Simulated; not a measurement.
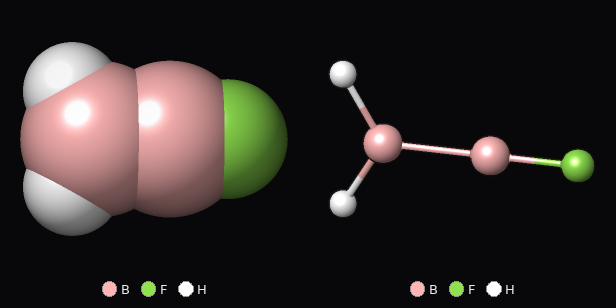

Both panels show the same species.

State: neutral, doublet.

What does the picture show?

Formula B2FH2. As SMILES it reads `B[B]F`. Among its groups: B–H bond. This geometry has C2v symmetry. It is an open-shell species. All atoms lie on one plane. Coordination: 1 B trigonal planar; 1 B linear.

The parts below concern this one geometry. Atoms keep their numbers from picture to picture. The computed structure is the end point of a PBE0-D4/def2-TZVP optimisation. No frequency run is at hand to confirm it as a minimum.

**Electronic properties**

No frequency run is at hand to confirm it as a minimum. Properties computed with UHF-CCSD(T), frozen core/def2-TZVPP.

**Estimate the T1 diagnostic.**

0.017.

**Give the ⟨S²⟩ of the determinant at this level.**

0.758.

**Charges**

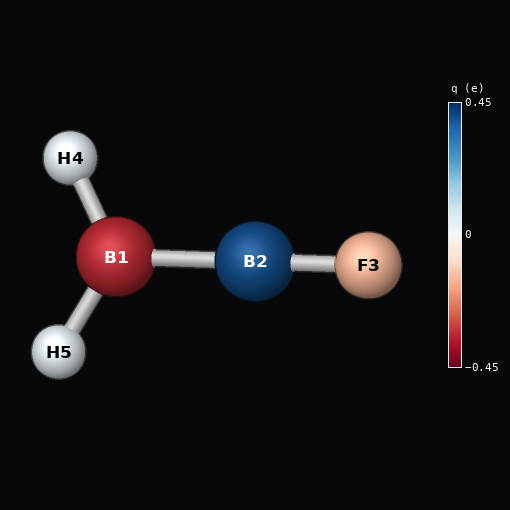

Atoms are coloured by their Mulliken charges. No frequency run is at hand to confirm it as a minimum. Method: UKS PBE0-D4/def2-TZVP.

Give the Mulliken charges atom by atom.

```csv
atom,value (e)
B1,−0.34
B2,0.40
F3,−0.15
H4,0.04
H5,0.04
```

**Dipole moment**

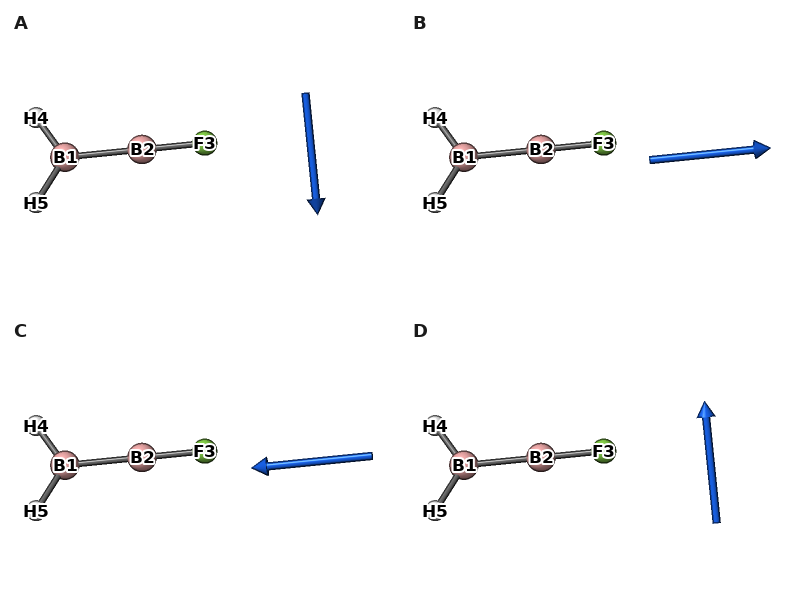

The same molecule four times, each with an arrow. No frequency run is at hand to confirm it as a minimum. Properties computed with UKS PBE0-D4/def2-TZVP.

**Which arrow points along the dipole moment, from the negative to the positive end?**

B. The dipole moment is 1.48 D; it points from the side of H4, H5 to the side of F3 (the outermost atoms at the two ends).

Mulliken values depend strongly on the basis set and can even reverse the polarity of a bond.

Wall time of the runs with 5 atoms in the input: PBE0-D4/def2-TZVP relaxation, 9.5 s; CCSD(T)/def2-TZVPP, 23 s. They ran on 2 threads of Arm Neoverse V1. Launch command: `dft run in.yaml --threads 2 --pin off --events-out ev --progress --plain --max-ram 4352MiB`. This isn't a like-for-like benchmark. The hosts were shared, so the times are rough. The program was a development build.
